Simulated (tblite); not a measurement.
# Geometry relaxation of C4H14NPSi (part 2 of 3)

The same run, continued: C4H14NPSi; GFN2-xTB geometry optimisation, gas phase (tblite 0.8.0). It belongs to a series of runs on one base structure; here: H on N replaced by nPr.

Geometry of the input (Å):
```
C  -3.0403  0.8005  0.0889
C  -2.0575  -0.3557  0.2261
C  -0.7198  0.1985  -0.2098
N  0.3783  -0.6703  -0.1918
C  0.7258  -0.9884  1.1855
Si 1.8339  -0.1017  -1.0382
P  3.4392  0.2220  0.4381
H  -3.9401  0.6196  0.7229
H  -2.5298  1.7246  0.4198
H  -3.2457  0.8692  -0.9793
H  -2.0597  -0.6743  1.2963
H  -2.4094  -1.2028  -0.4056
H  -0.5167  1.0350  0.5351
H  -0.8890  0.6723  -1.2146
H  1.4180  -0.1859  1.5345
H  1.3352  -1.9363  1.1594
H  -0.1617  -1.0952  1.7973
H  1.6242  1.1513  -1.7462
H  2.2962  -1.0908  -2.0364
H  4.6256  -0.5815  0.1569
H  3.8843  1.6068  0.4155
```

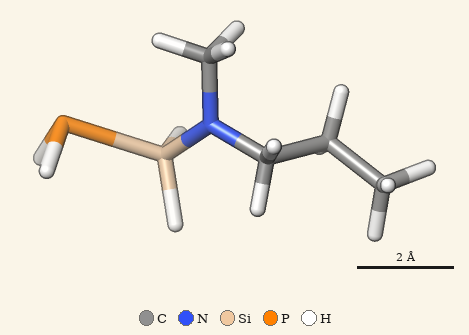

Figure 1. The geometry at step 95 of the log (stick view, seen at a tilt).

**Trajectory as extended XYZ, continued**
```
21
Properties=species:S:1:pos:R:3:forces:R:3 step=52 energy=-622.93575
C    -3.1412    0.7108   -0.0572    0.0150  -0.0010   0.0060
C    -1.9330   -0.1543    0.2747    0.0650  -0.0290  -0.0340
C    -0.6139    0.6003    0.0776    0.0280   0.0050  -0.0070
N     0.5418   -0.2660    0.1378    0.0140   0.0500  -0.0140
C     0.6425   -1.0560    1.3411    0.0860   0.0520  -0.0130
Si    1.8772   -0.1996   -0.9381   -0.0830  -0.0380  -0.0260
P     3.7375    0.1177    0.2894    0.0500  -0.0730  -0.0230
H    -4.0608    0.1427    0.0653    0.0180  -0.0090  -0.0350
H    -3.1957    1.5785    0.5947    0.0610   0.0390   0.0180
H    -3.0751    1.0552   -1.0870   -0.0640   0.0170   0.0100
H    -1.9954   -0.5061    1.3064   -0.0770   0.0400  -0.0340
H    -1.9301   -1.0279   -0.3796    0.0210  -0.0350  -0.0210
H    -0.5282    1.3882    0.8450   -0.0620  -0.0510  -0.0430
H    -0.6151    1.0796   -0.9045   -0.0150  -0.0050   0.0790
H     0.5098   -0.4269    2.2310   -0.0510  -0.1170  -0.0670
H     1.6317   -1.5088    1.3813    0.0330  -0.0040   0.0850
H    -0.0943   -1.8642    1.3404   -0.0100   0.0520   0.0890
H     1.6221    0.8589   -1.9134   -0.0280   0.0390   0.0020
H     2.0463   -1.4814   -1.6534   -0.0340   0.0380   0.0370
H     4.5689   -0.4347   -0.6699    0.0350   0.0740   0.0330
H     3.9962    1.4111   -0.1273   -0.0020  -0.0430  -0.0410
21
Properties=species:S:1:pos:R:3:forces:R:3 step=60 energy=-622.96450
C    -3.1008    0.7049   -0.1117    0.0020  -0.0130  -0.0200
C    -1.8971   -0.1534    0.2428    0.0530  -0.0050   0.0150
C    -0.5905    0.6364    0.1550    0.0260  -0.0040  -0.0040
N     0.5811   -0.2031    0.2268    0.0070   0.0440   0.0470
C     0.6633   -1.0368    1.4020   -0.0090   0.0630   0.0090
Si    1.8144   -0.2410   -0.9631   -0.0210  -0.0330   0.0550
P     3.7118    0.0530    0.2069    0.1460  -0.0230  -0.0250
H    -4.0086    0.1117   -0.0511   -0.0670   0.0250  -0.0020
H    -3.1869    1.5448    0.5742   -0.0020   0.0000  -0.0160
H    -3.0047    1.0905   -1.1225   -0.0310   0.0410  -0.0410
H    -2.0234   -0.5326    1.2571    0.0050  -0.0850   0.0030
H    -1.8261   -1.0038   -0.4396   -0.0450   0.0140   0.0090
H    -0.5540    1.3833    0.9641   -0.0580  -0.0580  -0.0090
H    -0.5601    1.1717   -0.7954   -0.0060   0.0020   0.0260
H     0.3506   -0.4763    2.2885    0.0110  -0.0100  -0.0360
H     1.6957   -1.3557    1.5443   -0.0010  -0.0270   0.0150
H     0.0338   -1.9303    1.3134    0.0400   0.0520  -0.0010
H     1.5004    0.8267   -1.9123    0.0290   0.0240  -0.0130
H     1.8906   -1.5183   -1.6952    0.0030  -0.0070   0.0080
H     4.5924   -0.4221   -0.7522   -0.0930   0.0330  -0.0130
H     3.9090    1.3671   -0.1779    0.0110  -0.0320  -0.0070
21
Properties=species:S:1:pos:R:3:forces:R:3 step=69 energy=-622.99014
C    -3.0864    0.6993   -0.1584    0.0290  -0.0230   0.0080
C    -1.8836   -0.1636    0.2058    0.0670  -0.0030   0.0010
C    -0.5920    0.6607    0.2197    0.0520   0.0030   0.0010
N     0.6230   -0.1151    0.3291   -0.0270  -0.0260  -0.0220
C     0.6842   -1.0028    1.4667   -0.0180   0.0420   0.0060
Si    1.7851   -0.2740   -0.9259   -0.0150   0.0470   0.0190
P     3.7586   -0.0071    0.1211    0.0370  -0.0280  -0.0070
H    -3.9975    0.1067   -0.1428   -0.0130  -0.0110  -0.0050
H    -3.1993    1.5172    0.5496    0.0170   0.0050   0.0080
H    -2.9681    1.1230   -1.1538    0.0090  -0.0180   0.0190
H    -2.0314   -0.6004    1.1949   -0.0700  -0.0250  -0.0130
H    -1.7838   -0.9829   -0.5082    0.0310   0.0200  -0.0630
H    -0.6402    1.3649    1.0645    0.0140  -0.0340  -0.0190
H    -0.5241    1.2452   -0.6989   -0.0360  -0.0040   0.0120
H     0.2552   -0.5204    2.3479    0.0210   0.0280  -0.0200
H     1.7261   -1.2475    1.6793   -0.0240  -0.0010  -0.0150
H     0.1412   -1.9358    1.2802    0.0030  -0.0020   0.0460
H     1.4887    0.7903   -1.8837   -0.0170   0.0550  -0.0240
H     1.7929   -1.5471   -1.6743   -0.0200  -0.0070   0.0730
H     4.5609   -0.4196   -0.9290   -0.0810   0.0210  -0.0180
H     3.8814    1.3259   -0.2296    0.0410  -0.0390   0.0120
21
Properties=species:S:1:pos:R:3:forces:R:3 step=77 energy=-623.01502
C    -3.0525    0.6863   -0.1986   -0.0420   0.0120  -0.0140
C    -1.8617   -0.1943    0.1511    0.0240   0.0650  -0.0420
C    -0.6005    0.6669    0.2778    0.0390  -0.0070   0.0420
N     0.6366   -0.0639    0.4022   -0.0220  -0.0250  -0.0080
C     0.7015   -0.9561    1.5361   -0.0060   0.0390   0.0070
Si    1.7469   -0.2602   -0.8891    0.0350  -0.0030  -0.0120
P     3.7943   -0.0896    0.0258   -0.0080   0.0000  -0.0390
H    -3.9681    0.1023   -0.2042   -0.0490  -0.0060  -0.0560
H    -3.1644    1.4873    0.5289    0.0060   0.0010   0.0030
H    -2.9080    1.1299   -1.1813   -0.0730   0.0220   0.0180
H    -2.0686   -0.7207    1.0867    0.1150   0.0060  -0.0770
H    -1.7131   -0.9288   -0.6430    0.0460  -0.0560   0.0600
H    -0.7023    1.3173    1.1579   -0.0470   0.0100  -0.0080
H    -0.5230    1.3035   -0.6076   -0.0060  -0.0330   0.0850
H     0.2032   -0.5012    2.3941    0.0230   0.0020   0.0050
H     1.7448   -1.1403    1.7974   -0.0100   0.0060  -0.0380
H     0.2254   -1.9186    1.3203   -0.0190   0.0030   0.0650
H     1.4580    0.8121   -1.8438   -0.0210  -0.0110  -0.0070
H     1.6705   -1.5613   -1.5809    0.0000   0.0110  -0.0300
H     4.4602   -0.4173   -1.1401   -0.0100  -0.0210   0.0020
H     3.9118    1.2637   -0.2355    0.0260  -0.0130   0.0420
21
Properties=species:S:1:pos:R:3:forces:R:3 step=86 energy=-623.03078
C    -3.0299    0.6690   -0.2450   -0.0680   0.0200  -0.0120
C    -1.8284   -0.2082    0.0834   -0.0210   0.0730  -0.0070
C    -0.6070    0.6773    0.3307    0.0690   0.0120   0.0230
N     0.6371   -0.0371    0.4595    0.0260   0.0170   0.0180
C     0.7191   -0.9135    1.6059    0.0150   0.0970   0.0200
Si    1.6963   -0.2591   -0.8714    0.0290  -0.0120  -0.0150
P     3.7912   -0.1750   -0.0660    0.0250  -0.0200   0.0260
H    -3.9515    0.0955   -0.2847    0.0030  -0.0850  -0.0020
H    -3.1447    1.4438    0.5106   -0.0210  -0.0280   0.0290
H    -2.8945    1.1596   -1.2061    0.0300  -0.0110  -0.0120
H    -2.0299   -0.8084    0.9722   -0.0420   0.0090  -0.0040
H    -1.6089   -0.8898   -0.7401   -0.0290   0.0110  -0.0370
H    -0.7686    1.2608    1.2473   -0.0140   0.0020  -0.0100
H    -0.5049    1.3771   -0.5010   -0.0090  -0.0100   0.0320
H     0.1878   -0.4686    2.4507    0.0370  -0.0020  -0.0350
H     1.7658   -1.0380    1.8846    0.0190  -0.0490  -0.0230
H     0.2914   -1.9012    1.4052   -0.0150   0.0100   0.0240
H     1.3910    0.8167   -1.8175   -0.0080  -0.0030   0.0050
H     1.5632   -1.5573   -1.5624   -0.0030   0.0140  -0.0260
H     4.3703   -0.4200   -1.2958    0.0030  -0.0030   0.0030
H     3.9462    1.1934   -0.2058   -0.0270  -0.0400   0.0030
21
Properties=species:S:1:pos:R:3:forces:R:3 step=95 energy=-623.05145
C    -3.0371    0.6368   -0.2869   -0.0540   0.0120   0.0130
C    -1.7958   -0.1932    0.0078   -0.0530   0.0150   0.0410
C    -0.6092    0.6966    0.3764    0.0810   0.0200   0.0020
N     0.6460   -0.0027    0.5035    0.0360   0.0260   0.0380
C     0.7596   -0.8455    1.6710    0.0150   0.1320   0.0450
Si    1.6615   -0.2581   -0.8556   -0.0230  -0.0060  -0.0450
P     3.7872   -0.3103   -0.1326   -0.0470  -0.0010   0.0110
H    -3.9114   -0.0046   -0.3710    0.0050   0.0160  -0.0850
H    -3.2206    1.3481    0.5152    0.0110   0.0080   0.0200
H    -2.9118    1.1908   -1.2142   -0.0350   0.0050   0.0110
H    -2.0068   -0.8717    0.8312    0.0010  -0.0950   0.1220
H    -1.5400   -0.7975   -0.8627    0.0800   0.0060  -0.0470
H    -0.8156    1.2088    1.3267   -0.0310  -0.0380  -0.0560
H    -0.4829    1.4588   -0.3940   -0.0410   0.0130  -0.0180
H     0.3028   -0.3478    2.5310    0.0130  -0.0240  -0.0410
H     1.8140   -1.0084    1.8935    0.0310  -0.0460  -0.0380
H     0.2794   -1.8176    1.5329   -0.0430  -0.0360   0.0140
H     1.3267    0.8276   -1.7804    0.0650   0.0530   0.0040
H     1.4764   -1.5250   -1.5933   -0.0240  -0.0230   0.0190
H     4.2791   -0.4260   -1.4152    0.0600  -0.0310  -0.0270
H     3.9894    1.0577   -0.1291   -0.0470  -0.0060   0.0160
21
Properties=species:S:1:pos:R:3:forces:R:3 step=103 energy=-623.07571
C    -3.0683    0.5894   -0.2925    0.0750   0.0200  -0.0030
C    -1.7898   -0.1979   -0.0267    0.0510  -0.0410   0.0100
C    -0.6230    0.7081    0.3862   -0.0040  -0.1110  -0.0570
N     0.6513    0.0306    0.4900    0.0050   0.0270   0.0140
C     0.8118   -0.7662    1.6858   -0.0970   0.0650  -0.0350
Si    1.6323   -0.2427   -0.8931    0.0610  -0.0010   0.0020
P     3.7427   -0.4379   -0.1356   -0.0480   0.0580  -0.0400
H    -3.9063   -0.0835   -0.4583    0.0260  -0.0030  -0.0210
H    -3.3073    1.2337    0.5475   -0.0170   0.0010   0.1260
H    -2.9527    1.2214   -1.1682    0.0190   0.0050  -0.0660
H    -1.9712   -0.9279    0.7639   -0.0090  -0.0290  -0.0130
H    -1.4982   -0.7373   -0.9309    0.0000  -0.0280   0.0360
H    -0.8455    1.1652    1.3565   -0.0200   0.0540  -0.0220
H    -0.5211    1.4993   -0.3587    0.0070   0.0310   0.0230
H     0.5512   -0.1696    2.5641   -0.0230  -0.0030  -0.0040
H     1.8489   -1.0828    1.7866    0.0150   0.0040  -0.0760
H     0.1766   -1.6576    1.6679    0.0090  -0.0180   0.0430
H     1.3674    0.9085   -1.7694    0.0540  -0.0770   0.0440
H     1.4218   -1.4937   -1.6623   -0.0740   0.1020   0.0320
H     4.2883   -0.4615   -1.4044   -0.0010   0.0080   0.0200
H     3.9821    0.9192    0.0057   -0.0280  -0.0640  -0.0140
21
Properties=species:S:1:pos:R:3:forces:R:3 step=112 energy=-623.09213
C    -3.0505    0.5570   -0.3019   -0.0210  -0.0230   0.0070
C    -1.7659   -0.2291   -0.0744    0.0200   0.0170   0.0050
C    -0.6416    0.7018    0.3917    0.0260  -0.0310   0.0080
N     0.6511    0.0683    0.5051    0.0440  -0.0210  -0.0330
C     0.8432   -0.6944    1.7169   -0.0110   0.0140  -0.0330
Si    1.6015   -0.2252   -0.8955   -0.0010   0.0240   0.0420
P     3.6977   -0.5435   -0.1625   -0.0090   0.0200  -0.0060
H    -3.8833   -0.1056   -0.5234    0.0190  -0.0320  -0.0140
H    -3.3003    1.1333    0.5865   -0.0180   0.0000  -0.0070
H    -2.9293    1.2438   -1.1358   -0.0020   0.0350   0.0090
H    -1.9368   -1.0091    0.6693    0.0080   0.0280   0.0480
H    -1.4539   -0.7197   -0.9981    0.0050   0.0260  -0.0240
H    -0.9058    1.1260    1.3679    0.0090   0.0050  -0.0320
H    -0.5491    1.5251   -0.3225   -0.0190  -0.0500   0.0180
H     0.7142   -0.0494    2.5906   -0.0100   0.0140  -0.0100
H     1.8548   -1.0990    1.7280   -0.0050   0.0150   0.0320
H     0.1394   -1.5284    1.7964   -0.0170  -0.0170  -0.0020
H     1.4259    0.9617   -1.7388    0.0000   0.0050   0.0070
H     1.2827   -1.4206   -1.7026   -0.0280   0.0020  -0.0130
H     4.2525   -0.4711   -1.4229   -0.0030  -0.0070  -0.0200
H     3.9444    0.7949    0.0805    0.0140  -0.0230   0.0180
21
Properties=species:S:1:pos:R:3:forces:R:3 step=120 energy=-623.09738
C    -3.0398    0.5357   -0.3179   -0.0320  -0.0080   0.0220
C    -1.7434   -0.2307   -0.0903    0.0020   0.0410   0.0050
C    -0.6401    0.7036    0.4106   -0.0020   0.0290  -0.0100
N     0.6622    0.0890    0.5199   -0.0210  -0.0170  -0.0170
C     0.8573   -0.6592    1.7401   -0.0090   0.0160  -0.0300
Si    1.5786   -0.2212   -0.8988    0.0240   0.0400   0.0550
P     3.6760   -0.6084   -0.2038   -0.0240   0.0050  -0.0180
H    -3.8461   -0.1379   -0.5981    0.0220  -0.0110  -0.0210
H    -3.3356    1.0615    0.5878    0.0020  -0.0120   0.0010
H    -2.9106    1.2687   -1.1111   -0.0080   0.0000   0.0080
H    -1.9060   -1.0263    0.6374   -0.0160  -0.0310   0.0110
H    -1.4114   -0.6862   -1.0242   -0.0070  -0.0260  -0.0040
H    -0.9232    1.1018    1.3910    0.0240   0.0110   0.0050
H    -0.5600    1.5437   -0.2823    0.0260   0.0130  -0.0330
H     0.7327    0.0047    2.6002   -0.0240  -0.0200   0.0150
H     1.8681   -1.0646    1.7610    0.0050  -0.0030  -0.0080
H     0.1480   -1.4890    1.8308    0.0270   0.0140   0.0210
H     1.4330    0.9791   -1.7295   -0.0060   0.0190   0.0140
H     1.1919   -1.3863   -1.7190    0.0100  -0.0240  -0.0120
H     4.2147   -0.4714   -1.4665    0.0010  -0.0030   0.0020
H     3.9449    0.7103    0.1169    0.0030  -0.0350  -0.0030
21
Properties=species:S:1:pos:R:3:forces:R:3 step=129 energy=-623.10277
C    -3.0515    0.5062   -0.3178   -0.0060   0.0310   0.0080
C    -1.7349   -0.2210   -0.0840    0.0130   0.0160   0.0000
C    -0.6376    0.7269    0.4056    0.0110   0.0130   0.0110
N     0.6607    0.1037    0.5198   -0.0050   0.0010  -0.0130
C     0.8605   -0.6337    1.7451    0.0030   0.0180  -0.0200
Si    1.5736   -0.2034   -0.9003    0.0230   0.0090   0.0210
P     3.6608   -0.6778   -0.2335   -0.0200   0.0170  -0.0070
H    -3.8114   -0.1834   -0.6771   -0.0010  -0.0080   0.0140
H    -3.4085    0.9650    0.6012   -0.0010  -0.0080   0.0230
H    -2.9222    1.2899   -1.0606    0.0000   0.0060  -0.0070
H    -1.8766   -1.0200    0.6448   -0.0240  -0.0140   0.0190
H    -1.3996   -0.6747   -1.0172    0.0230  -0.0250  -0.0260
H    -0.9100    1.1393    1.3835   -0.0300  -0.0030  -0.0170
H    -0.5502    1.5584   -0.2984   -0.0120  -0.0220  -0.0100
H     0.7507    0.0391    2.6005    0.0090  -0.0060   0.0150
H     1.8668   -1.0519    1.7539   -0.0040   0.0170   0.0180
H     0.1453   -1.4548    1.8598    0.0050  -0.0010  -0.0230
H     1.4670    1.0198   -1.7043   -0.0070   0.0020   0.0080
H     1.1503   -1.3455   -1.7355    0.0120  -0.0060  -0.0280
H     4.1992   -0.4798   -1.4881   -0.0020  -0.0150   0.0020
H     3.9586    0.6147    0.1570    0.0110  -0.0230   0.0120
```

The GFN2-xTB geometry optimisation behind this (21 atoms in its input) took 1.4 s of wall time on one thread of Arm Neoverse V2, with a peak memory of 0.18 GiB. The host was shared with other jobs.
